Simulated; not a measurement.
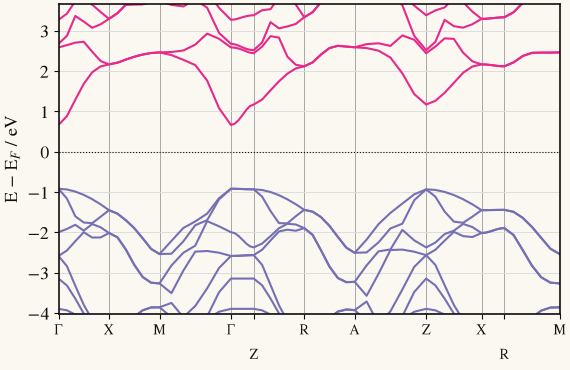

Band structure. Energies are counted from the Fermi level. The path runs straight from each named point to the next. The path has few k points, so lines between them are rough.

> What lattice type does the k path imply?

A primitive tetragonal lattice: the path Γ–X–M–Γ–Z–R–A–Z–X–R–M runs through the special points of its Brillouin zone.

Calculation on CaAgSeF, space group P4/nmm (No. 129), 8 atoms in the cell.

DFT with r2SCAN, PAW plane waves, no spin polarisation, 7×7×3 k mesh, 500 eV cutoff.

> Metal, semiconductor or insulator, and what is the gap?

The bands leave a gap. The gap along this path is 1.58 eV and direct: both edges lie at Γ.

> How many bands meet at the valence-band top?

Two bands meet at the valence-band top at Γ: it is doubly degenerate (spin aside).

> How much do the top valence band and the lowest conduction band disperse along the path?

The top valence band spans 1.6 eV and the lowest conduction band 2.0 eV.

> What are the direct gaps at X, Z and A?

The direct gaps are 3.62 eV at X, 2.10 eV at Z and 5.10 eV at A.

The structure was built from a prototype or by substitution, so it need not be a known phase. The atoms aren't at rest in this cell (largest force 1.2 eV/Å), so the relaxed material can differ.

Run time: the run behind this (8 atoms in its input) needed 95 s (wall time) on one thread (processor not recorded). The program was a development build.
